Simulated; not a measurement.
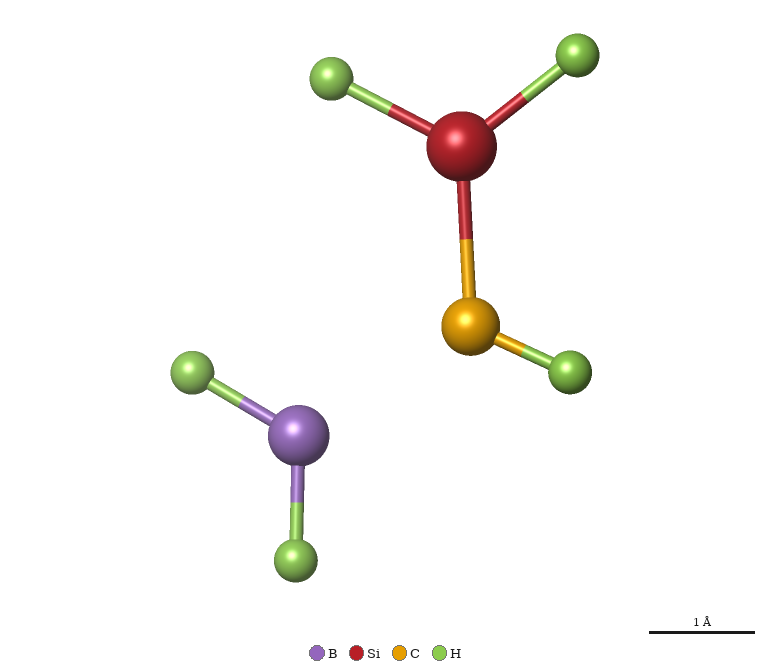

The structure as it stands in the input.

Input file:

```yaml
crystal:
  periodic: [false, false, false]
  atoms:
    - {symbol: B, position_ang: [-0.747425, 1.094522, -0.987031]}
    - {symbol: Si, position_ang: [0.455226, -1.355234, 0.648704]}
    - {symbol: C, position_ang: [0.381855, 0.352651, 0.441581]}
    - {symbol: H, position_ang: [-1.351541, 0.322962, -1.670594]}
    - {symbol: H, position_ang: [-0.854128, 2.264597, -1.198105]}
    - {symbol: H, position_ang: [0.955988, 0.952799, 1.100211]}
    - {symbol: H, position_ang: [-0.291313, -2.211689, -0.203096]}
    - {symbol: H, position_ang: [1.228266, -2.019185, 1.637633]}
basis:
  gaussian: {orbitals: def2-SVP}
hamiltonian: {xc: pbe, dispersion: d4}
relax: {f_tol: 0.03, max_steps: 250}
```

It was started with:

```sh
dft run in.yaml --threads 2 --pin off --events-out ev --progress --plain --max-ram 4352MiB
```

What the program printed (its end):

```
798 factors; their error is unknown
mean field -9659.70276545 eV, -354.9875290487 hartree, gradient 8.0e-6 eV, S^2 0.000000; 1 other end points of the search recorded, 0 dependent functions left out
the calculation of the forces begins
reference -9659.70279882 eV, -354.9875302749 hartree; 15, 15 occupied and 56, 56 virtual orbitals, 798 factors
Total energy: -9659.84331292 eV, -354.9926940730 hartree
Atom 0 at    -0.604872     0.944188    -0.801601 Å, force    -0.002243     0.005241    -0.007595 eV/Å
Atom 1 at     0.377713    -1.257672     0.546576 Å, force    -0.001126     0.003014     0.005212 eV/Å
Atom 2 at     0.295792     0.465619     0.330056 Å, force     0.010030     0.002778    -0.009555 eV/Å
Atom 3 at    -1.209311     0.130418    -1.486363 Å, force    -0.002234     0.002980     0.002308 eV/Å
Atom 4 at    -0.744543     2.130036    -1.051540 Å, force    -0.001013     0.000324    -0.000695 eV/Å
Atom 5 at     0.872058     1.147012     0.979204 Å, force    -0.006655    -0.012181     0.008138 eV/Å
Atom 6 at    -0.398274    -2.182129    -0.336399 Å, force     0.003632    -0.003136     0.006708 eV/Å
Atom 7 at     1.188365    -1.976051     1.589370 Å, force    -0.000393     0.000980    -0.004521 eV/Å
Dipole moment:     0.207486    -0.422976     0.280471 e Å
```

Timing: the calculation behind this (8 atoms in its input) took 9 s of wall time on 2 threads of Arm Neoverse V1. The host was shared with other jobs. The program was a development build.
